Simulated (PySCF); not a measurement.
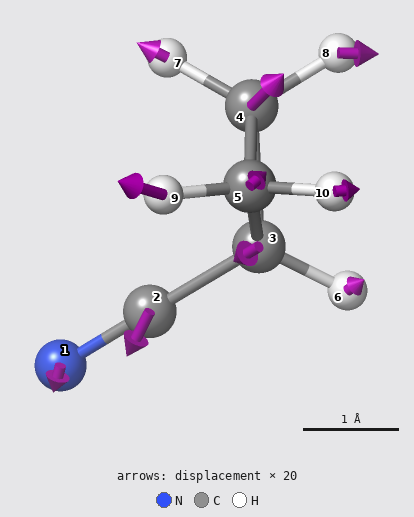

A relaxation of C$_{4}$H$_{5}$N. The starting structure is drawn; purple arrows show the displacements, magnified 20 times. The two geometries are superimposed by the best rigid fit.

A ball-and-stick model, seen from a free direction.

The start comes from GFN2-xTB. Its atoms were then displaced at random by about 0.01 Å.

Method: PySCF 2.14.0, density-fitted response routines, PBE0-D3(BJ)/def2-SVP geometry optimisation, gas phase. 

### What happened in the run?

The largest moves after the best rigid fit, 0.034 Å, are those of C4 and H9. By element the largest moves are H 0.034 Å, C 0.033 Å, N 0.017 Å. Some distances before and after: C5–H9 1.049 → 1.092 Å, C4–H7 1.064 → 1.092 Å, C3–C4 1.485 → 1.512 Å, C4–C5 1.510 → 1.489 Å. Bond angles that change, for instance: C5–C3–H6 119.7° → 117.3°, C2–C3–C4 117.3° → 119.5°. The energy falls by 0.099 eV in 5 geometry steps.

Timing: the PBE0-D3(BJ)/def2-SVP geometry optimisation behind this (10 atoms in its input) took 18 s on one thread of Intel Xeon Platinum 8488C, with a peak memory of 0.39 GiB. The host was shared, so the time is rough.
